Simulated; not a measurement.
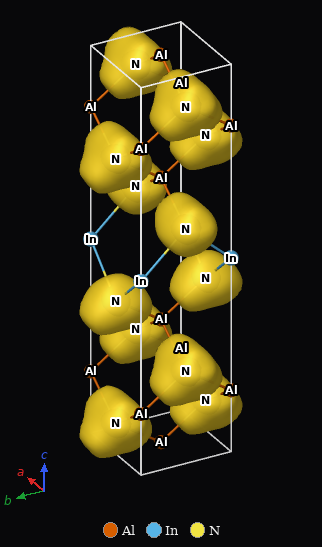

Al₅InN₆. Isosurface of the ELF at 0.7 (yellow), seen at an oblique angle. Core shells and regions of very low density are left out. Sticks mark near contacts.

Space group P-4m2; a structure generated by program, which may or may not match a known phase.

Method: DFT PBE, scalar-relativistic, plane waves, PAW.

> Describe the localisation domains.

The ELF exceeds this value in four regions on N in which the atom's valence shell and bonds are merged and two regions wrapped around N (the valence shell of each), counted in one cell of 12 atoms. Any copies at cell faces, edges or corners count once. Profiles from the grid: Al–N (1.91 Å): the ELF peaks at about 0.90 between the atoms (a polar covalent bond). In–N (2.14 Å): the ELF peaks at about 0.80 in the valence shell of N, 0.7 Å from its nucleus, and is about 0.25 at the midpoint: no localised pair shows between them.

> Does the calculation give a band gap?

It is gapped, with a Kohn–Sham gap of 2.2 eV on the k-point mesh, an upper bound to the gap of this method.

Timing: the PBE single point behind this (12 atoms in its input) took 25 s (wall time) on 4 threads of Intel Xeon Platinum 8259CL (Skylake/Cascade Lake), with a peak memory of 0.87 GiB. The host was shared, and the program was a development build.
